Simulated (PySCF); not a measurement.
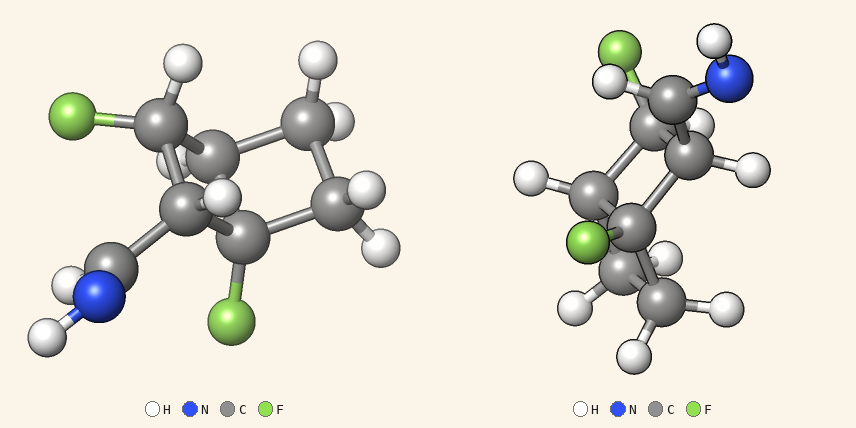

The same structure drawn twice, from different directions.

The geometry was computed by an optimisation with GFN2-xTB. No frequency run is at hand to confirm it as a minimum.

Question: Which formula does it have?

Answer: C₇H₉F₂N, 19 atoms: 7 carbon, 9 hydrogen, 2 fluorine and 1 nitrogen.

Question: Count the bonded pairs by element.

Answer: 8 C–C, 8 C–H, 2 C–F, 1 N–H, 1 C–N.

Question: Describe its rings.

Answer: Independent rings (smallest set): 2 of 4 members.

Question: Name functional groups in it.

Answer: Among them: imine, C–F bond.

The parts below concern this one geometry. Atoms keep their numbers from picture to picture.

Shape

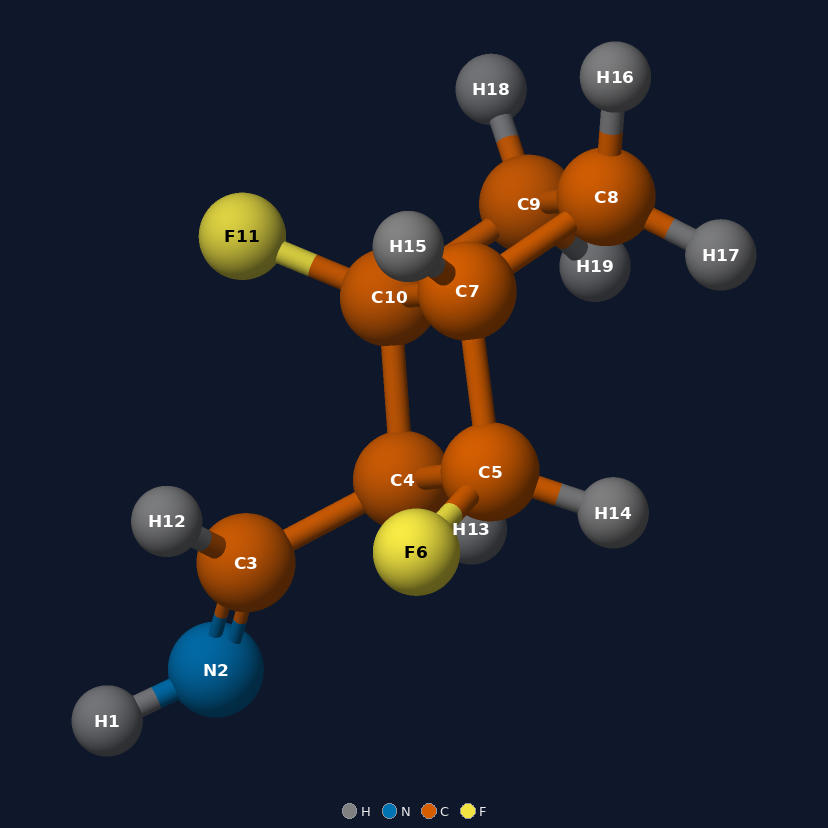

Atoms carry their numbers in the input. No frequency run is at hand to confirm it as a minimum.

What are the angles C4–C5–C7, C4–C5–H14, C5–C4–C10, C5–C4–H13, C5–C7–C8, C5–C7–H15, C7–C5–H14, C7–C8–H17, C7–C10–F11, C8–C7–C10, C8–C9–C10, C8–C9–H19?

| angle | degrees |
| --- | --- |
| C4–C5–C7 | 91.1 |
| C4–C5–H14 | 115.3 |
| C5–C4–C10 | 88.4 |
| C5–C4–H13 | 115.3 |
| C5–C7–C8 | 113.7 |
| C5–C7–H15 | 115.8 |
| C7–C5–H14 | 115.7 |
| C7–C8–H17 | 114.5 |
| C7–C10–F11 | 123.0 |
| C8–C7–C10 | 89.6 |
| C8–C9–C10 | 89.6 |
| C8–C9–H19 | 116.3 |

Dipole moment

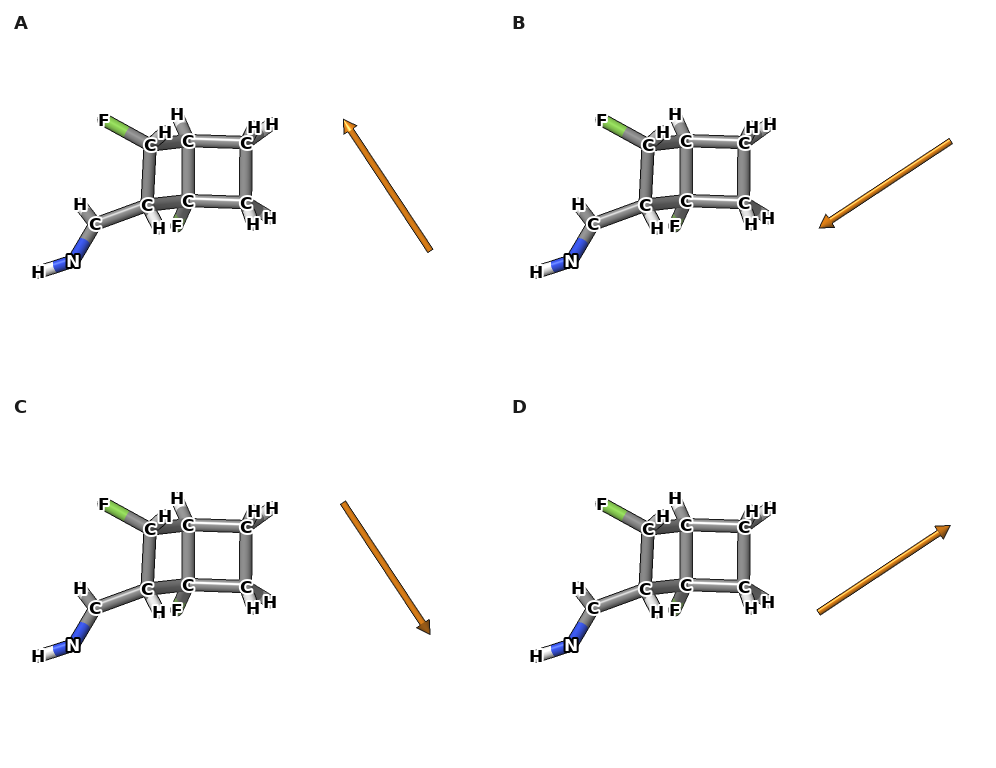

The same molecule four times, each with an arrow. No frequency run is at hand to confirm it as a minimum. Properties computed with PBE0/pcSseg-1, gas phase (PySCF 2.14.0).

Question: Which arrow points along the dipole moment, from the negative to the positive end?

Answer: D. The dipole moment is 2.06 D.

NMR shielding

The questions are on isotropic NMR shieldings of the F atoms. No frequency run is at hand to confirm it as a minimum. Level of theory: GIAO PBE0/pcSseg-1 NMR shielding, non-relativistic, gas phase (PySCF 2.14.0).

List the isotropic NMR shieldings of the F atoms.

```tsv
atom	σ (ppm)
F6	384.8
F11	341.4
```

Ring current

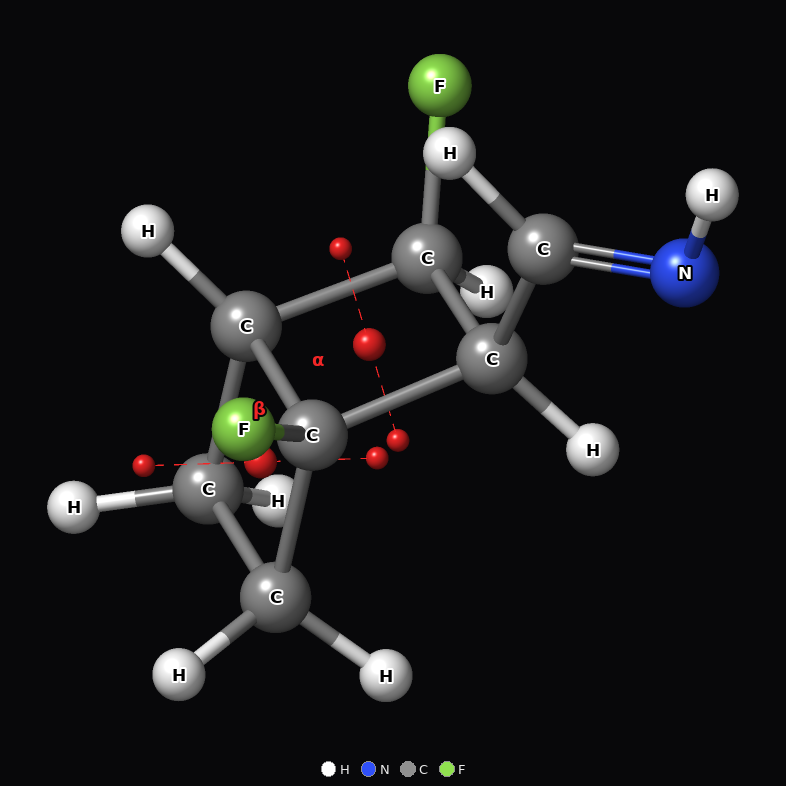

The small points mark where nucleus-independent chemical shifts (NICS) were computed: at the centre of each lettered ring and 1 Å above and below it. No frequency run is at hand to confirm it as a minimum. Level of theory: GIAO PBE0/pcSseg-1 NMR shielding, non-relativistic, gas phase (PySCF 2.14.0).

Give NICS(0), NICS(1) and the out-of-plane component NICS(1)zz for each ring (means of the two sides).

| ring | members | NICS(0) | NICS(1) | NICS(1)zz |
| --- | --- | --- | --- | --- |
| α | C4 | 0.1 | −0.3 | 2.9 |
| β | C4 | −0.8 | −0.7 | 3.6 |

Values in ppm.

Run time: the PBE0/pcSseg-1 NMR shielding run behind this (19 atoms in its input) took 38 s of wall time on one thread (processor not recorded).
